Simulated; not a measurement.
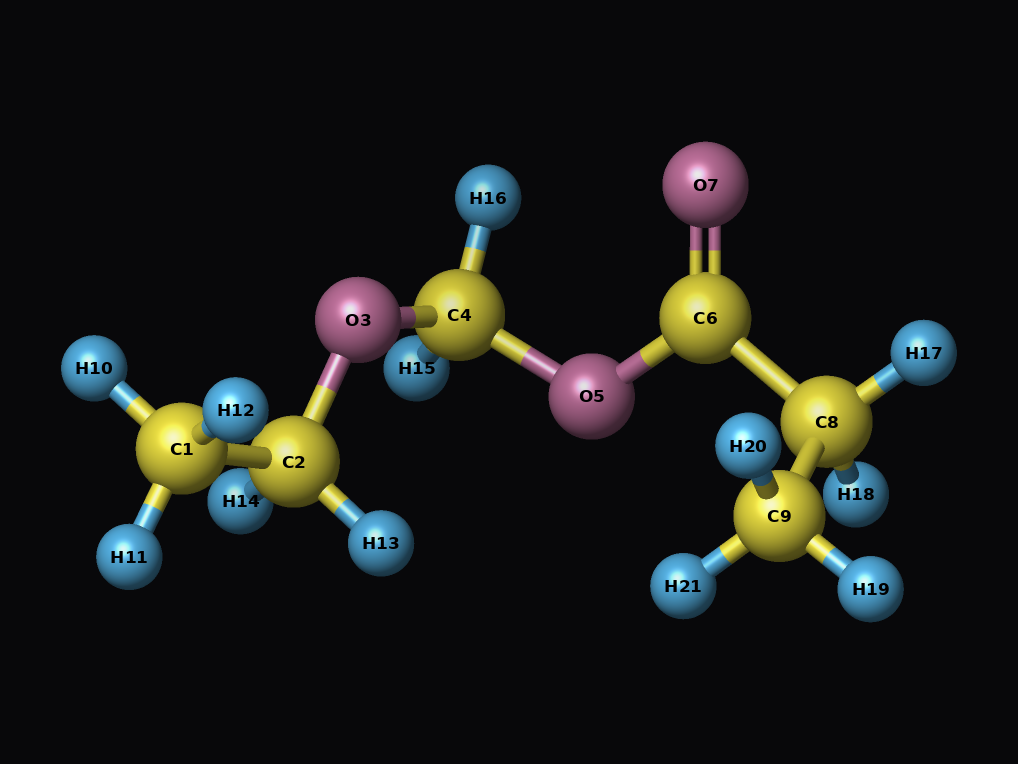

The computed structure is the end point of a PBE-D4/def2-SVP optimisation. No frequency run is at hand to confirm it as a minimum.

What are the angles C2–C1–H11, C2–O3–C4, O3–C2–H13, O3–C2–H14, O3–C4–H15, O3–C4–H16, C4–O5–C6, O5–C4–H15, O5–C6–C8, C6–C8–H17, C8–C9–H19, C9–C8–H18?

```tsv
angle	degrees
C2–C1–H11	110.5
C2–O3–C4	114.5
O3–C2–H13	110.1
O3–C2–H14	109.6
O3–C4–H15	112.3
O3–C4–H16	107.4
C4–O5–C6	116.6
O5–C4–H15	104.3
O5–C6–C8	110.2
C6–C8–H17	107.1
C8–C9–H19	110.7
C9–C8–H18	109.8
```

Time and hardware: the calculation behind this needed 24 s (wall time) on one NVIDIA H100 GPU, with 4 threads of AMD EPYC 7R13. Shared host and GPU; development build.
